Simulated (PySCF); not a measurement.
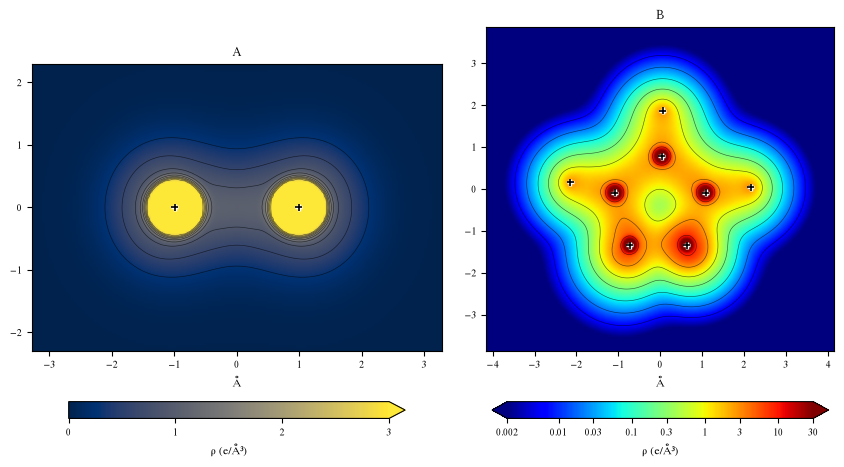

The total electron density of 2 systems, each on a plane through atoms (crosses mark nuclei in the plane).

All numbers below come from PySCF, DFT single point, gas phase, functional wB97X.

System 1: C₃H₃NO (isoxazole), the molecular plane. Geometry: PBE0-D3(BJ)/def2-SVP.

```csv
atom,x (Å),y (Å),z (Å)
C,0.0023,0.7525,-0.2384
C,1.0850,-0.1137,0.0753
N,0.6695,-1.3024,0.4263
O,-0.6890,-1.2569,0.3554
C,-1.0819,-0.0455,-0.0363
H,0.0288,1.7900,-0.5587
H,2.1553,0.0916,0.0561
H,-2.1557,0.1049,-0.1275
```

System 2: P₂ (SMILES [P]=[P-]) (charge −1, doublet), a plane that holds the molecular axis. Geometry: PBE0-D3(BJ)/ma-def2-SVP.

| atom | x (Å) | y (Å) | z (Å) |
| --- | --- | --- | --- |
| P | -0.5061 | -0.8250 | 0.1608 |
| P | 0.5171 | 0.8301 | -0.2174 |

> Which map belongs to which system?

Panel A is system 2, P₂: the plane holds P. P–P (1.98 Å): ρ at the midpoint is about 1.1 e/Å³. Panel B is system 1, C₃H₃NO: the plane holds C, N, O and H. C–N (1.31 Å): ρ is about 2.7 e/Å³ halfway.

Time and hardware: of two timed runs behind this (inputs of 2 to 8 atoms), the shorter took 1.2 s of wall time and the longer 8.6 s, on one thread of Arm Neoverse V1 or Arm Neoverse V2. The hosts were shared with other jobs.
